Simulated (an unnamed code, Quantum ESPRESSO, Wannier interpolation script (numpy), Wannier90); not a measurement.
# honeycomb sheet of As: Hall conductivities by two programs, part 2 of 2

Aim: run one cell of honeycomb sheet of As through two programs and see how far the Hall conductivities agree.

unnamed code, and Quantum ESPRESSO with Wannier90; PBE, plane waves, spinors with spin–orbit coupling; Wannier interpolation.

So far. Step 7 (Interpolation on dense meshes): On the meshes from coarse to fine the spin Hall component z:xy at 100 K reads 0.012, 0.012 and 0.012 (hbar/e) e²/h. The value is small. Step 8 (SCF on spinors, Quantum ESPRESSO): The run, held to time reversal, converged; its Fermi energy lies at -0.47 eV on this program's zero.

### 9. States on the Wannier mesh

Level of this step: PBE plane-wave DFT on spinors with spin-orbit coupling, PseudoDojo norm-conserving fully relativistic potentials (Quantum ESPRESSO).

This interface needs every point of a uniform mesh, without symmetry, and many empty states for the outer window.

nscf.in

```
&control
  calculation = 'nscf', prefix = 'w', outdir = './tmp', pseudo_dir = './pseudo', verbosity = 'low'
/
&system
  ibrav = 0, nat = 2, ntyp = 1
  ecutwfc = 71
  occupations = 'smearing', smearing = 'fd', degauss = 0.003675
  nbnd = 74
  noncolin = .true., lspinorb = .true.
  nosym = .true., noinv = .true.
/
&electrons
  conv_thr = 1e-09, mixing_beta = 0.4, mixing_mode = 'plain', electron_maxstep = 100, diago_full_acc = .true.
/
CELL_PARAMETERS angstrom
 3.60700694 0.00000000 0.00000000
 -1.80350347 3.12375964 0.00000000
 0.00000000 0.00000000 14.50000000
ATOMIC_SPECIES
 As 1.0 As.upf
ATOMIC_POSITIONS crystal
 As 0.33333333 0.66666667 0.54792756
 As 0.66666667 0.33333333 0.45207244
K_POINTS crystal
25
 0.0000000000 0.0000000000 0.0000000000 0.04000000
 0.0000000000 0.2000000000 0.0000000000 0.04000000
 0.0000000000 0.4000000000 0.0000000000 0.04000000
 ... (the rest of the uniform mesh)
```

Launch:

```sh
> OMP_NUM_THREADS=1 mpirun -n 4 pw.x -nk 4 -in nscf.in > nscf.out
```

Output:

```text
[excerpt: banner, timings and solver notes left out]
[banner, memory and clock lines left out]
     bravais-lattice index     =            0
     lattice parameter (alat)  =       6.8163  a.u.
     unit-cell volume          =    1102.5269 (a.u.)^3
     number of atoms/cell      =            2
     number of atomic types    =            1
     number of electrons       =        30.00
     number of Kohn-Sham states=           74
     kinetic-energy cutoff     =      71.0000  Ry
     charge density cutoff     =     284.0000  Ry
[...]
6.1013   6.1013   7.5258   7.5258   7.5662   7.5662   8.3478   8.3478
     9.3029   9.3029  10.5422  10.5422  11.1155  11.1155  11.2830  11.2830
    11.6924  11.6924  12.2039  12.2039  12.2320  12.2320  12.8224  12.8224
    13.1131  13.1131  13.2173  13.2173  14.1635  14.1635  14.1850  14.1850
    14.6412  14.6412
     the Fermi energy is    -0.3984 ev
     (compare with:    -0.4750 eV, computed in scf)
     XML data file, pseudopotentials, collected wavefunctions
```

### 10. The interface to Wannier90

Overlaps between neighbouring points give spreads and the position operator; the spin matrices serve the spin current.

pw2wan.in

```
&inputpp
  outdir = './tmp', prefix = 'w', seedname = 'w'
  write_mmn = .true., write_amn = .true., write_spn = .true., spn_formatted = .true.
/
```

Launch:

```sh
> OMP_NUM_THREADS=1 mpirun -n 4 pw2wannier90.x -in pw2wan.in > pw2wannier90.out
```

Output:

```text
[excerpt: banner, timings and solver notes left out]
[banner, memory and clock lines left out]
     Reading nscf_save data
     ./tmp/w.save/
     IMPORTANT: XC functional enforced from input :
     Exchange-correlation= PBE
                           (   1   4   3   4   0   0   0)
     Any further DFT definition will be discarded
     Please, verify this is what you really want
     Reading collected, re-writing distributed wavefunctions
      Spin CASE ( non-collinear )
  Wannier mode is: standalone
  -----------------
  *** Reading nnkp
  -----------------
[...]
-0.000005    0.577353    2.202653  1  1  1    1.000000
[... cut ...]
  *** Compute  A projections
  Number of local k points =       25
  AMN calculated
  ---------------
  *** Compute  M
  ---------------
  Number of local k points =       25
  MMN calculated
  ------------------
  *** Compute  Spin
  ------------------
  Number of local k points =       25
  SPIN calculated
  *** Orbital terms are not computed
  *** SHC terms are not computed
  ----------------
  *** Write bands
  ----------------
  *** Plot info is not printed
  *** Parity info is not printed
  ------------
  *** Stop pp
  ------------
     Internal routines:
     Internal routines:
```

### 11. Subspace and localisation

Wannier90 first disentangles the subspace, then fixes the gauge.

w.win

```
num_wann = 16
num_bands = 54
exclude_bands = 1-20
dis_win_max = 14.59
dis_froz_max = 2.21
dis_num_iter = 200
dis_conv_tol = 1e-7
dis_mix_ratio = 0.8
num_iter = 200
conv_tol = 1e-6
conv_window = 4
num_print_cycles = 50
guiding_centres = true
spinors = true
spn_formatted = true
write_u_matrices = true
begin projections
f=0.333333,0.666667,0.547928:s;p
f=0.666667,0.333333,0.452072:s;p
end projections
begin unit_cell_cart
ang
 3.60700694 0.00000000 0.00000000
 -1.80350347 3.12375964 0.00000000
 0.00000000 0.00000000 14.50000000
end unit_cell_cart
begin atoms_frac
As 0.33333333 0.66666667 0.54792756
As 0.66666667 0.33333333 0.45207244
end atoms_frac
mp_grid = 5 5 1
begin kpoints
 0.0000000000 0.0000000000 0.0000000000
 0.0000000000 0.2000000000 0.0000000000
 0.0000000000 0.4000000000 0.0000000000
 ... (the rest of the uniform mesh)
end kpoints
```

Launch:

```sh
> OMP_NUM_THREADS=1 mpirun -n 4 wannier90.x w > wannier90.out
```

Output:

```text
[excerpt: banners, tables of k-points and intermediate centres left out]
                                    SYSTEM
                                    ------
                              Lattice Vectors (Ang)
                    a_1     3.607007   0.000000   0.000000
                    a_2    -1.803503   3.123760   0.000000
                    a_3     0.000000   0.000000  14.500000
                   Unit Cell Volume:     163.37763  (Ang^3)
                        Reciprocal-Space Vectors (Ang^-1)
                    b_1     1.741939   1.005709  -0.000000
[...]
 All done: wannier90 exiting
```

Numbers from this step:

```yaml
gauge_invariant_spread: 21.82 Å²
diagonal_spread: 0.08835 Å²
off_diagonal_spread: 4.083 Å²
total_spread: 25.99 Å²
```

Interpolated by postw90 (geninterp) along a path through the zone, the model misses the run's bands near the Fermi energy by 48 meV r.m.s. (163 meV at most).

### 12. Berry-phase sums

The same sums are made on Wannier90's model.

A script takes Wannier90's subspace and gauge as they are, with no iterations of its own, and reads the exact spin matrices. Pairs of states closer than 0.02 eV are damped in the spin and orbital sums (the key broadening serves the optics alone). Meshes are rounded to multiples of the Wannier mesh, and the results are averaged over the point group, which imposes its zeros and equalities. The cell holds 14.5 Å along the normal, vacuum included. Logs give S/cm of that cell; tables and results give the sheet's conductance, and components with a current or field along the normal have no meaning.

berry.in

```
seed = w
model = wannier90
reduce_mesh = true
fermi_energy = -0.43039
temperature = 100
threads = 4
meshes = 50 50 1  110 110 1  170 170 1
outer_window = -14.97 14.59
frozen_window = -14.97 2.21
broadening = 0.2
```

Launch:

```sh
> python berry.py berry.in
```

Output:

```text
Wannier interpolation of Berry-phase quantities

 bands 54, functions 16, k-points 25 (5 5 1), neighbours 8
 states in the outer window: 42 to 52; frozen: 12 to 14
 subspace: Omega_I = 21.8201 A^2 [...]; least singular value of the projections 5.56e-01; [...]; share on the trial orbitals 0.9340
 total spread 25.9909 A^2
   n      centre (A)                     spread (A^2)
   1    0.0000    1.4701    8.1694     1.5951
   2    0.0000    1.4701    8.1694     1.5951
   3    0.0004    2.0825    7.3989     1.7122
   4    0.0004    2.0825    7.3989     1.7122
   5   -0.5305    2.3886    8.1691     1.5951
   6   -0.5305    2.3886    8.1691     1.5951
[...]
sums are averaged over 24 operations of the point group (12 with time reversal)
 model ready after 0 s

 anomalous Hall conductivity at the Fermi level (S/cm)
   mesh            T = 0: yz          zx          xy    |  T: yz          zx          xy       seconds   points summed
   50   50    1          0.0         0.0         0.0  |         0.0         0.0         0.0       0.4      2500
  110  110    1          0.0         0.0         0.0  |         0.0         0.0         0.0       0.2      1300
  170  170    1          0.0         0.0         0.0  |         0.0         0.0         0.0       0.4      2850
 mesh 50 50 1: spin Hall z:xy x:yz y:zx       4.3       1.6       1.6; orbital     -28.4     -10.5      27.3; Nernst   0.000   0.000   0.000
 mesh 110 110 1: spin Hall z:xy x:yz y:zx       4.3       1.6       1.6; orbital     -27.5     -10.5      27.5; Nernst   0.000   0.000   0.000
 mesh 170 170 1: spin Hall z:xy x:yz y:zx       4.3       1.6       1.6; orbital     -27.5     -10.5      27.5; Nernst   0.000   0.000   0.000
 largest part removed by the averaging on the shifted mesh 50 50 1 (noise of model and mesh): ahc 0, shc 0, ohc 9

 at the Fermi level, T = 100 K: states below 10.000, density of states 0.000 /eV a cell
[...]
plasma energies xx yy zz (eV):    0.000    0.000    0.000
[...]
spin Hall conductivity ((hbar/e) S/cm); rows current, columns field
   x         0.1        0.0        0.0
             0.0       -0.1        1.6
             0.0       -1.6        0.0
   y         0.0       -0.1       -1.6
            -0.1        0.0        0.0
             1.6        0.0        0.0
   z         0.0        4.3        0.0
            -4.3        0.0        0.0
             0.0        0.0        0.0
 orbital (atom-centred) Hall conductivity ((hbar/e) S/cm); rows current, columns field
   x       -59.2        0.0        0.0
             0.0       59.2      -10.5
             0.0      -27.5        0.0
   y         0.0       59.2       10.5
            59.2        0.0        0.0
            27.5        0.0        0.0
   z         0.0      -27.5        0.0
            27.5        0.0        0.0
             0.0        0.0        0.0
[...]
done after 1 s
```

The job ended after 1.6 s (4 threads; peak memory 0.11 GiB).

The model follows the run's bands within 2.25 eV of the Fermi energy to 48 meV r.m.s. and 163 meV at worst, inside the 50 and 400 meV that were set as limits.

On the meshes from coarse to fine the spin Hall component z:xy at 100 K reads 0.016, 0.016 and 0.016 (hbar/e) e²/h. The value is small.

### 13. Side by side

Potentials: PAW in the unnamed code, norm-conserving in Quantum ESPRESSO. Cutoffs 420 and 966 eV, self-consistent meshes 7×7×1 and 7×7×1, smearing 0.05 and 0.05 eV.

```csv
quantity,unnamed code,Quantum ESPRESSO
spin Hall conductivity ((hbar/e) e²/h),0.012,0.016
"miss along the path near the Fermi energy, r.m.s. (eV)",0.04678,0.0478
```

The runs together. The spin Hall conductivity by shift of the Fermi energy, zero at the neutral filling; values in (hbar/e) e²/h:

```csv
shift of the Fermi energy (eV),unnamed code,Quantum ESPRESSO
-1.4,1.38,0.847
-1.2,0.731,0.761
-1.0,0.753,0.765
-0.8,0.091,0.094
-0.6,0.012,0.016
-0.4,0.012,0.016
-0.2,0.012,0.016
0.0,0.012,0.016
0.2,0.012,0.016
0.4,0.012,0.016
0.6,0.012,0.016
0.8,0.015,0.022
1.0,0.02,0.027
1.2,0.0270,0.0340
1.4,0.0430,0.0460
```

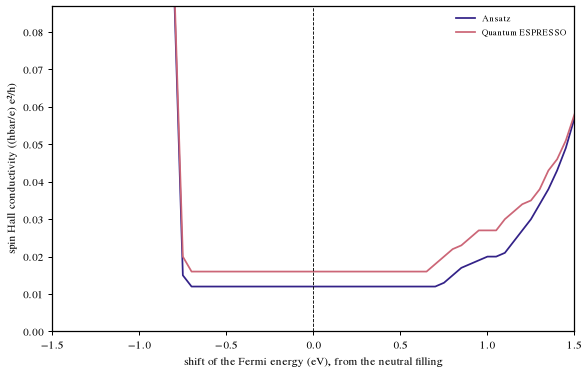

Spin Hall conductivity against shift of the Fermi energy.

### 14. Results

```
spin Hall conductivity, unnamed           : 0.012 (hbar/e) e²/h
spin Hall conductivity, Quantum ESPRESSO  : 0.016 (hbar/e) e²/h
direct gap between filled and empty bands : open
Z₂ index of the sheet                     : 0
```

**Reading.** At the Fermi energy the spin Hall values are small in both programs, 0.012 and 0.016. The Z₂ index is 0: no edge states are protected by time reversal. Both models are summed by one script on like meshes, so this tests the states and the Wannier functions, not the sum. The spin operators differ too: projected for the unnamed code, exact for Quantum ESPRESSO. The orbital Hall values in the logs, 0.006 and -0.103, use the same shells but different trial orbitals. Only the intrinsic part is computed; wherever there are carriers, scattering adds side-jump and skew parts of either sign.

[Logs and program files are shortened in this print: banners, set-up blocks, solver, clock and traceback lines can be left out without a mark of their own.]

[Logs are printed without paths, hosts, clocks, repeated set-up lines and the standing remarks that a program may print on its own settings, such as how far it seeks lower states.]

[Hosts, paths, dates, database ids (printed as entryN), source tags and the programs' standing remarks are cut or masked in the printed files.]

[Where a cell is said to come from a database of computed structures, the database is the Materials Project.]

[Lattice constants of own cells that a recipe calls measured were typed without a cited source.]

[This study's Quantum ESPRESSO runs used version 7.5.]
